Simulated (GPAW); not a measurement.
## WGe2P4 monolayer: dipole along the normal against field, fitted and tested on a withheld row

System: WGe2P4 monolayer, 4 P, 2 Ge and 1 W in the cell. Cell as run: a = 3.541, b = 3.541, c = 27.706 Å, angles 90.0, 90.0, 120.0°, 7 atoms. From the study “WGe2P4 monolayer in an electric field”.

Method: GPAW, PAW setups; layer in a repeated cell with vacuum, relaxation of atoms and in-plane cell; induced dipole against applied field (GPAW 26.7.0). Settings shared by all rows: cutoff 400 eV. The levels nearest the Fermi level on the mesh lie 0.638 eV apart, so the slab is gapped there: the smearing puts the Fermi level inside the gap, and from either face the ionisation energy is the work function plus 0.34 eV. Both are Kohn-Sham levels on the mesh, and semilocal gaps are too small, so the affinity tends to come out too large and the ionisation energy too small. The layer's cell and atoms come from the relaxation; spin-orbit coupling and temperature are left out.

The table, with one value held back:

```tsv
field (V/Å)	dipole along the normal (e·Å)
-0.2	-0.1390
-0.1	?
-0.05	-0.0348
0	0.0009
0.05	0.0348
0.1	0.0695
0.2	0.1390
0.3	0.2085
```

Fit the rows given and predict the dipole along the normal at field = -0.1 V/Å.

**Law.** In a weak field the induced dipole is proportional to the field, so the points should lie on a straight line whose intercept is the permanent dipole. In symbols, p = c0 + c1 F, with dipole along the normal in e·Å.

**Fit.** Least squares on 7 rows: the means are 0.0571429 for F and 0.0398429 for the value; the sums about the means are Sxx = 0.162143 and Sxy = 0.112643. So c1 = Sxy/Sxx = 0.694714 and c0 = 0.0398429 − c1 × 0.0571429 = 1.4493e-4.

```tsv
field (V/Å)	computed	fit	computed − fit
-0.2	-0.1390	-0.13880	-0.00020
-0.05	-0.0348	-0.03459	-0.00021
0	0.0009	0.00014	0.00076
0.05	0.0348	0.03488	-0.00008
0.1	0.0695	0.06962	-0.00012
0.2	0.1390	0.13909	-0.00009
0.3	0.2085	0.20856	-0.00006
```

The slope, 0.695 e Å²/V, is the response of the cell; times 14.40 eV Å it is a polarisability volume α of 10 Å³. Over the cell's area of 10.86 Å², 4πα/A = 11.6 Å, which in a slab model is d (1 − 1/ε).

**Prediction.** At field = -0.1 V/Å the law predicts -0.06933 e·Å. The computed value is -0.0695 e·Å, 0.00017 below the prediction (0.3 % of it). The row lies between fitted rows, so this is an interpolation. The miss is smaller than the rms residual of the fit, 0.00031.

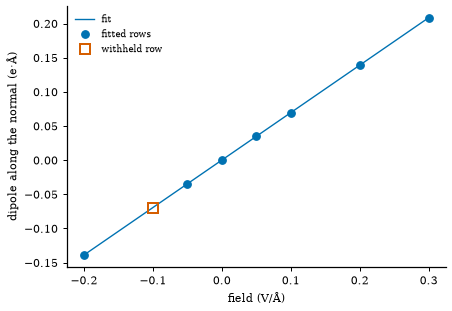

The rows, the fitted law and the withheld row.

Measured cost of this study's runs, whether or not they are used above (GPAW, whole script, PBE, Ge2P4W, 7 atoms, k-mesh 9×9, cutoff 400 eV): 8 runs, 70 s to 4.9 min each, on 1 thread of Arm Neoverse V2, shared host.

[Logs are printed without paths, hosts, clocks, repeated set-up lines and the standing remarks that a program may print on its own settings, such as how far it seeks lower states.]

[Hosts, paths, dates, database ids (printed as entryN), source tags and the programs' standing remarks are cut or masked in the printed files.]
